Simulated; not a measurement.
**Wannier-function calculation of ScCuO$_{2}$**

ScCuO$_{2}$ (4 atoms in the cell), computed with DFT, PBE, plane waves, PAW, no spin polarisation.

The structure was built on a prototype by a generator; it need not be a known phase. The geometry comes from this level: r2SCAN.

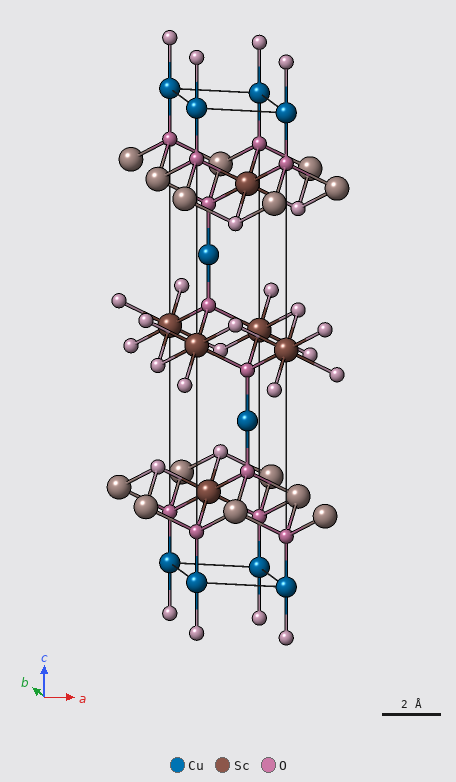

The input geometry (ball-and-stick view of the cell 3 times as large as that of the calculation, set on its symmetry axes, seen slightly off an axis; neighbours outside the cell are drawn fainter). An atom can appear more than once, as a periodic image. Near neighbours in the periodic cell (some may lie outside the picture): Cu has 2 O at 1.82 Å; Sc has 6 O at 2.12 Å; O has 1 Cu at 1.82 Å and 3 Sc at 2.12 Å.

## The input
```yaml
crystal:
  lattice:
    - [1.6079294817, 0.9283385191, 5.676870175]
    - [-1.6079294817, 0.9283385191, 5.676870175]
    - [0.0, -1.8566770382, 5.676870175]
  atoms:
    - { symbol: Cu, position: [0.0, 0.0, 0.0] }
    - { symbol: Sc, position: [0.5, 0.5, 0.5] }
    - { symbol: O, position: [0.1069597852, 0.1069597852, 0.1069597852] }
    - { symbol: O, position: [0.8930402148, 0.8930402148, 0.8930402148] }
kpoints:
  mp_grid: { grid: [8, 8, 8] }
  band_path:
    path:
      - [[0.0, 0.0, 0.0], [0.5, 0.5, 0.5], [0.8155052950614, 0.1844947049386, 0.5]]
      - [[0.5, -0.1844947049386, 0.1844947049386], [0.5, -8.741809299042e-17, -5.207859652971e-17], [0.0, 0.0, 0.0], [0.3422473524693, -0.3422473524693, 8.775338217213e-18]]
      - [[0.6577526475307, -1.246817526164e-16, 0.3422473524693], [0.5, -1.748361859808e-16, 0.5], [0.0, 0.0, 0.0]]
    npoints: 10
hamiltonian:
  xc: pbe
scf:
  occupations: { method: fixed }
  n_extra_bands: 6
output:
  forces: false
  stress: false
  eigenvalues: true
  wannier:
    kmesh: [2, 2, 2]
    projections:
      - { species: Cu, l: d, shell: 3 }
      - { species: Sc, l: d, shell: 3 }
      - { species: O, l: p, shell: 2 }
    minimise: true
    write_hr: true
    conv_tol: 1.0e-08
    max_iter: 1000
  write_density: true
  write_potential: true
  elf: true
  volumetric_format: npy
```

## File wannier.win
```
! dft wannier90 interface
! projections by site (counted from 0) and shell: 0 3D, 1 3D, 2 2P, 3 2P
! states of the run's bands (counted from 1): 11-21, combinations of 22-28
! their least projectability: 0.5342
num_bands = 16
num_wann  = 16
num_iter  = 2000
conv_tol = 1e-8
conv_window = 5
guiding_centres = true
ws_search_size = 3 2 2
write_hr = true

begin unit_cell_cart
Ang
        1.607929481702225       0.9283385190987155              5.676870175
       -1.607929481702225       0.9283385190987155              5.676870175
                      0.0       -1.856677038197431              5.676870175
end unit_cell_cart

begin atoms_frac
Cu                       0.0                      0.0                      0.0
Sc                       0.5                      0.5                      0.5
O               0.1069597852             0.1069597852             0.1069597852
O               0.8930402148             0.8930402148             0.8930402148
end atoms_frac

mp_grid = 2 2 2
```

Machine: 4 threads of Arm Neoverse V2, 24 GiB of memory available, shared host.

Command:
```bash
dft run input.yaml --threads 4 --pin off --max-ram 3686MiB --backend cpu --events-out ev --progress --plain --runs-dir out
```

## What the program printed
```
basis.fft_grid_basis auto: the FFT boxes are laid along the combinations [[1, -1, 0], [0, 1, 0], [0, -1, 1]] of the cell's own vectors, 3.216, 5.973 and 3.216 Å long. The dense box has 24×40×24 points. Along the cell's own vectors, as sized, it would have 40×40×40, 2.78 times as many. Of the 12 symmetry operations that the crystal satisfies within crystal.symmetry.tolerance (time reversal apart; of a slab, those that keep its plane) the dense box along the cell's own vectors carries 12, and the one as laid loses 8 of those. basis.fft_grid_basis: typed keeps the cell's own vectors: state it where this run's energies or levels are differenced outside the engine with another run's, or held beside a run that keeps those vectors. Those combinations have planes normal to reciprocal vector 3, as the cell's own vectors have. Each planar average written beside output.write_density, output.write_potential has a row for each plane of the box: 24. The volumetric files lie along those combinations, not along the cell's own vectors: a cube or XSF file states them, and fields.json those of NumPy files.
scf.n_extra_bands = 6 over 21 filled bands (N_el = 42.0): the run solves 27 bands
Engine: dft, aarch64-unknown-linux-gnu
Pseudopotentials: kind: paw
Pseudopotential: Cu, paw, valence charge 19, recommended cutoff 420 eV (normal), Cu.paw
Pseudopotential: Sc, paw, valence charge 11, recommended cutoff 420 eV (normal), Sc.paw
Pseudopotential: O, paw, valence charge 6, recommended cutoff 420 eV (normal), O.paw
Functional definition: PBE
  parameter kappa = 0.804
  parameter beta = 0.06672455060314922
  exchange = pbe_x(kappa = kappa, mu = beta*pi^2/3)
  correlation = pbe_c(beta = beta)
Crystal: 4 atoms, lattice volume = 50.843 Å³
Basis set: ecut = 420 eV, 1003 PW (Γ), FFT grids on a1−a2, a2, −a2+a3
Bands: 27, of which v1, the nominal top of the filled ones, is band 21 counted from 1 (20 counted from 0)
Symmetry: 12 space group operations
Space group: R-3m (ITA 166), of the structure as read, at distance tolerance 3.7e-5 Å
k-points: 65 of 512
Non-local potential: Cu, projectors of the file, l = 0: 3, l = 1: 2, l = 2: 3, l = 3: 1
Non-local potential: Sc, projectors of the file, l = 0: 3, l = 1: 2, l = 2: 3, l = 3: 1
Non-local potential: O, projectors of the file, l = 0: 2, l = 1: 2, l = 2: 1
PAW form: soft (Blöchl's): semilocal exchange-correlation on the pseudo side does not see the compensation charge
PAW one-centre angular grid: Cu, 590 points (default); XC on 64 Gauss nodes
PAW one-centre angular grid: Sc, 590 points (default); XC on 64 Gauss nodes
PAW one-centre angular grid: O, 110 points (default); XC on 64 Gauss nodes
Initial density: superposition of atomic densities (neutral atoms: chi_scale 0, normalization atom), corrected by the library's trained network
Initial wavefunctions: pseudopotential atomic-orbital guess
Functional: x = pbe(κ = 0.804, μ = 0.2195149727645171), c = pbe(β = 0.06672455060314922)
SCF iter   1: F=—  HF=-9900.370865 eV  |F-HF|=—  |Δ(HF+E_count)|=         —  Δρ=1.00e-3  dr2=1.85e-4  ethr=1.77e-3  ⟨swp⟩=3.8  Hψ=5693  notcnv=0  defer=172
preconditioner: auto → none  [insulator: Δε(μ)=2.223 eV  Ē_g=13.795 eV  n_scr=16 (ndim 8)  ℏωp=29.5 eV  f_vac=0.016  ε∞_Penn≈5.6]
SCF iter   2: F=—  HF=-9900.371646 eV  |F-HF|=—  |Δ(HF+E_count)|=   7.81e-4  Δρ=6.77e-4  dr2=1.42e-4  ethr=4.41e-7  ⟨swp⟩=3.0  Hψ=4274  notcnv=0  defer=257
SCF iter   3: F=—  HF=-9900.371711 eV  |F-HF|=—  |Δ(HF+E_count)|=   6.54e-5  Δρ=6.54e-4  dr2=1.03e-4  ethr=3.38e-7  ⟨swp⟩=2.0  Hψ=2909  notcnv=0  defer=211
SCF iter   4: F=—  HF=-9900.371770 eV  |F-HF|=—  |Δ(HF+E_count)|=   5.89e-5  Δρ=2.55e-4  dr2=1.58e-5  ethr=2.46e-7  ⟨swp⟩=2.0  Hψ=1967  notcnv=0  defer=126
SCF iter   5: F=—  HF=-9900.371795 eV  |F-HF|=—  |Δ(HF+E_count)|=   2.48e-5  Δρ=7.86e-5  dr2=1.41e-6  ethr=3.76e-8  ⟨swp⟩=2.0  Hψ=2340  notcnv=0  defer=126
SCF iter   6: F=—  HF=-9900.371797 eV  |F-HF|=—  |Δ(HF+E_count)|=   2.01e-6  Δρ=2.31e-5  dr2=1.02e-7  ethr=3.35e-9  ⟨swp⟩=2.0  Hψ=2344  notcnv=0  defer=126
SCF iter   7: F=-9900.371797 eV  HF=-9900.371797 eV  |F-HF|=1.53e-9  |Δ(HF+E_count)|=   3.42e-7  Δρ=5.73e-6  dr2=1.01e-8  ethr=2.38e-10  ⟨swp⟩=6.2  Hψ=5248  notcnv=0
SCF 1 converged in 7 iterations: F = -9900.371797 eV  dr2 = 1.01e-8
  greatest PAW one-centre occupation: 1.000 electrons in one spin orbital (limit 2), on the Cu atom at site 0 (counted from 0), in its partial waves of l = 0
NSCF: frozen V_eff on 73 k-points
NSCF: frozen V_eff on 6 k-points
the Wannier pass solved 6 of the 8 points of its mesh, and has the states at the others by symmetry: states obtained by the crystal's operations at points that were solved too leave a residual of 4.05e-13 eV (read by the count's bands and the next), within 1.11e-5 eV
NSCF: frozen V_eff on 6 k-points
the Wannier pass solved 6 of the 8 points of its mesh, and has the states at the others by symmetry: states obtained by the crystal's operations at points that were solved too leave a residual of 3.63e-13 eV (read by the count's bands and the next), within 1.11e-5 eV
SCF converged after 7 iterations
Free energy (F): -9900.371797 eV
Harris-Foulkes:  -9900.371797 eV  (|F-HF|=1.53e-9)
Internal energy: -9900.371797 eV  (E = F + TS)
E sigma→0 (E₀):  -9900.371797 eV
Fermi energy:    9.539546 eV
--- Per-component energies (eV) ---
  E_band       = -627.027249
  E_kinetic    = 914.632685
  E_local      = -6596.068613  (includes V_loc(G=0)·N_el)
  E_nonlocal   = 569.325940
  E_hartree    = 2781.269325
  E_xc         = -342.334776
  E_vxc        = -434.152113  (∫ρ·V_xc dr)
  E_paw        = -2936.794116  (= ΣΔE_a)
  E_vpaw       = -643.301851  (= ΣTr[D̂ρ^β])
  E_aug_tail   = 0.005165  (compensation charges beyond the density's cutoff)
  E_ewald      = -4290.407408
  E_smearing   = -0.000000  (= −TS)
  E_closure    = 0.000000  (closes the sum)
  Σ components = -9900.371797   (vs F -9900.371797, Δ=0.00e0)
--- Band table (eV; the first three rows and the last of 65) ---
  k-point 0: bands = ["-101.6872", "-59.2766", "-58.9799", "-58.9799", "-39.2164", "-18.0113", "-17.6462", "-17.6462", "-9.1583", "-7.8674", "2.9169", "5.0751", "5.0751", "6.3771", "6.6956", "7.4045", "7.4045", "8.2384", "8.2384", "8.6169", "8.6169", "12.0976", "12.9418", "12.9418", "13.8380", "16.0544", "16.0544"]
  k-point 1: bands = ["-101.6872", "-59.2765", "-58.9805", "-58.9801", "-39.2073", "-17.9871", "-17.7441", "-17.6620", "-9.0073", "-7.9381", "3.0965", "4.8401", "5.1654", "6.4060", "6.6181", "7.2034", "7.3980", "8.2185", "8.3049", "8.6519", "8.6727", "12.3111", "12.9042", "13.1529", "13.8217", "15.5017", "16.0066"]
  k-point 2: bands = ["-101.6871", "-59.2764", "-58.9819", "-58.9805", "-39.1852", "-17.9828", "-17.9148", "-17.6998", "-8.6596", "-8.0964", "3.5439", "4.5776", "5.3913", "5.6382", "6.6655", "6.7789", "7.6762", "8.2914", "8.4554", "8.7880", "8.8058", "12.6185", "12.9610", "13.5967", "13.7106", "15.2338", "15.9286"]
  k-point 64: bands = ["-101.6872", "-59.2766", "-58.9799", "-58.9799", "-39.2164", "-18.0139", "-17.6463", "-17.6463", "-8.9757", "-8.1028", "4.1985", "4.6141", "5.3170", "5.3170", "6.6418", "6.6418", "6.7752", "8.2432", "8.2432", "9.2811", "9.2811", "12.9112", "12.9112", "13.4058", "13.5905", "15.5415", "15.8662"]
Wannier search: line search 1 of at most 1000: gauge-dependent spread (as the search counts it) 0.5465376 Å², largest recent change 4.1e-1 Å² and fall left 1.2e-3 Å² against conv_tol 1.0e-8 Å², 0 stops escaped
WARN: [file] 444 periodic images of 356 elements of H(R) lie 4.88e-4 to 1.95e-3 Å beyond their element's nearest image, near the 9.77e-4 Å window within which an element is shared among its images; whether they share it moves the interpolated H(k) by 6.0e-1 eV (Frobenius norm, root mean square over the Brillouin zone); at the model's own mesh points H(k) does not change
```

## File rho_z.tsv
```
# z_ang	rho[e/angstrom^3]
# format = dft-planar-average/11
# lattice	1.607929482	0.928338519	5.676870175
# lattice	-1.607929482	0.928338519	5.676870175
# lattice	0.000000000	-1.856677038	5.676870175
# sites	4
# site	29	0.000000000	0.000000000	0.000000000
# site	21	0.000000000	0.000000000	8.515305263
# site	8	0.000000000	0.000000000	1.821590444
# site	8	0.000000000	0.000000000	15.209020081
0.000000	1.997171e0
0.248866	1.842883e0
0.497732	1.479104e0
0.746598	1.092098e0
0.995463	7.912359e-1
1.244329	5.892739e-1
1.493195	4.690876e-1
1.742061	4.196927e-1
1.990927	4.282107e-1
2.239793	4.688412e-1
2.488658	5.130598e-1
2.737524	5.436185e-1
2.986390	5.542475e-1
3.235256	5.436185e-1
3.484122	5.130598e-1
3.732988	4.688412e-1
3.981854	4.282107e-1
4.230719	4.196927e-1
4.479585	4.690876e-1
4.728451	5.892739e-1
4.977317	7.912359e-1
5.226183	1.092098e0
5.475049	1.479104e0
5.723914	1.842883e0
```

## File v_z.tsv
```
# z_ang	v_es[eV]	v_tot[eV]
# format = dft-planar-average/11
# xc	pbe
# density_cutoff_ev	1680
# datasets	Cu=:simpson_from_first_knot:soft	Sc=:simpson_from_first_knot:soft	O=:simpson_from_first_knot:soft
# lattice	1.607929482	0.928338519	5.676870175
# lattice	-1.607929482	0.928338519	5.676870175
# lattice	0.000000000	-1.856677038	5.676870175
# sites	4
# site	29	0.000000000	0.000000000	0.000000000
# site	21	0.000000000	0.000000000	8.515305263
# site	8	0.000000000	0.000000000	1.821590444
# site	8	0.000000000	0.000000000	15.209020081
0.000000	1.373032e0	-1.100509e1
0.248866	1.569186e0	-1.070098e1
0.497732	2.185909e0	-9.781737e0
0.746598	3.133791e0	-8.408045e0
0.995463	4.114810e0	-6.963161e0
1.244329	5.036211e0	-5.599667e0
1.493195	5.869557e0	-4.375820e0
1.742061	6.413140e0	-3.476366e0
1.990927	6.565631e0	-2.993010e0
2.239793	6.229931e0	-3.067287e0
2.488658	5.630348e0	-3.507105e0
2.737524	5.182987e0	-3.881334e0
2.986390	5.022081e0	-4.023473e0
3.235256	5.182987e0	-3.881334e0
3.484122	5.630348e0	-3.507105e0
3.732988	6.229931e0	-3.067287e0
3.981854	6.565631e0	-2.993010e0
4.230719	6.413140e0	-3.476366e0
4.479585	5.869557e0	-4.375820e0
4.728451	5.036211e0	-5.599667e0
4.977317	4.114810e0	-6.963161e0
5.226183	3.133791e0	-8.408045e0
5.475049	2.185909e0	-9.781737e0
5.723914	1.569186e0	-1.070098e1
```

## File wannier.spreads.toml
```
omega_i_ang2 = 10.789365461390496
omega_d_ang2 = 0.0009103409611725324
omega_od_ang2 = 0.5373304269244529
omega_total_ang2 = 11.327606229276121
least_projectability = 0.5342069708454442
b_vectors_match_mmn = true
n_iter = 67
converged = true
rejected_fitted_steps = 3

[[wannier]]
r = [-0.00000008534805829675491, 0.000000010601741899288319, -0.00000000761463481329141]
spread = 0.35312111822433645

[[wannier]]
r = [-0.000000021494517155257016, -0.00000019880913760010096, 0.000000014084146153345317]
spread = 0.35312112392437667

[[wannier]]
r = [-0.000001060865887897507, -0.0000002777173900327911, -0.000000008070936809029323]
spread = 0.4581315462202921

[[wannier]]
r = [-0.0000011135893014664071, -0.0000019424834727689964, -0.000000004395487230913212]
spread = 0.4584262832958537

[[wannier]]
r = [0.00000037448738591070744, -0.0000012056112746676616, 0.0000000028469030826747243]
spread = 0.4586298513470266

[[wannier]]
r = [0.0004478670125167011, -0.0003033876528815267, 15.223071731067208]
spread = 0.6435607670838976

[[wannier]]
r = [-0.00042480914912267336, 0.0003449163911041918, 1.8075155558087255]
spread = 0.6435874085437998

[[wannier]]
r = [-0.000499136821944124, 0.00021156507663032682, 1.8075976187463787]
spread = 0.6436858405034429

[[wannier]]
r = [0.000523158403774366, -0.00017083207837104673, 15.223035982030641]
spread = 0.6437120076714677

[[wannier]]
r = [0.0009160180279469567, -0.0005984485649151221, 1.7156950542171314]
spread = 0.853152418039592

[[wannier]]
r = [-0.0009610817304140783, 0.0005196254180915876, 15.314915498238557]
spread = 0.8531527812913566

[[wannier]]
r = [-0.00000018146428509486088, -0.00000029192485943120534, 8.515305445813578]
spread = 0.8724566628481654

[[wannier]]
r = [-0.00000011683563858929083, -0.00000036884662819205553, 8.515305092055591]
spread = 0.8728013205445393

[[wannier]]
r = [0.0000002581743944764806, -0.0000002769671747231999, 8.515304500848995]
spread = 0.8995128298967927

[[wannier]]
r = [-0.00000014073810461617026, 0.0000004763840053875828, 8.515306067960369]
spread = 0.8999493705159551

[[wannier]]
r = [-0.0000004025608169877484, -0.0000006418023821058201, 8.515305282704537]
spread = 1.4206048993255251

[[curvature_check]]
after_line_search = 16
omega_tilde_before_ang2 = 0.5401902513334464
krylov_steps = 51
lowest_ritz_value_ang2 = -0.00823348493514893
residual_ang2 = 5.092509521054334e-18
settled = true
first_negative_step = 6
curvature_along_ang2 = -0.00793438127432031
angle_rad = 0.57887861936029
omega_tilde_after_ang2 = 0.5387951928954534
outcome = "escaped"

[[curvature_check]]
after_line_search = 67
omega_tilde_before_ang2 = 0.5382407678856254
krylov_steps = 53
lowest_ritz_value_ang2 = 1.5231781435007354e-7
residual_ang2 = 9.594590007620558e-16
settled = true
outcome = "no-negative-curvature"
```

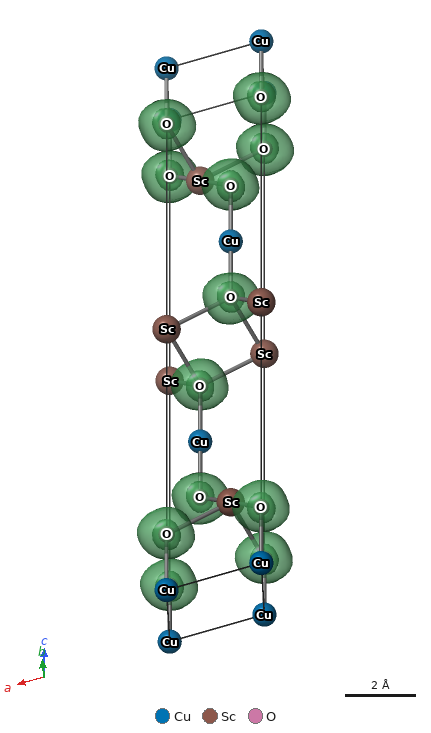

Isosurface of the electron localisation function at 0.75 (green), seen at an oblique angle. Only the valence region is drawn (cores and ρ < 0.01 e/Å³ removed). Sticks mark near contacts. The outline is the cell set on symmetry axes. Profiles from the grid: Cu–O (1.82 Å): the ELF is about 0.25 at the midpoint. Sc–O (2.12 Å): the ELF is about 0.15 at the midpoint. The fields are those of the smooth PAW valence density.

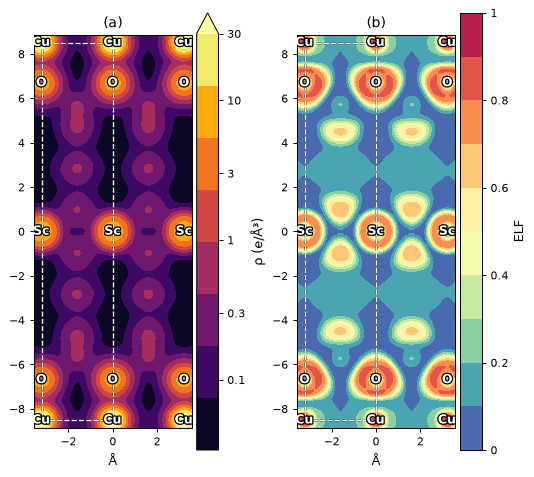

(a) valence pseudo-density; (b) electron localisation function on the (010) plane of the conventional cell. Atoms in the plane: Cu, Sc and O. Cu–O (1.82 Å): ρ at the midpoint is about 0.88 e/Å³; the ELF is about 0.25 at the midpoint. Away from the nuclei the density in this plane falls to 0.03 e/Å³ at its lowest. The strong features right at Cu and Sc lie inside the PAW spheres (semicore, d or f shells) and say nothing about bonding.

## Key numbers

- outcome: converged
- space group (tolerance 0.01 Å): R-3m (166)
- electrons treated: 42
- free energy: −9900.3718 eV
- total spread of the Wannier functions: 11.328 Å²
- Fermi energy: 9.540 eV
- gap on the k-point mesh: 2.23 eV
- wall time: 2.3 s (CPU time 7.9 s)
- peak memory: 0.39 GiB

## Notes

Settings chosen away from the usual ones: mesh.
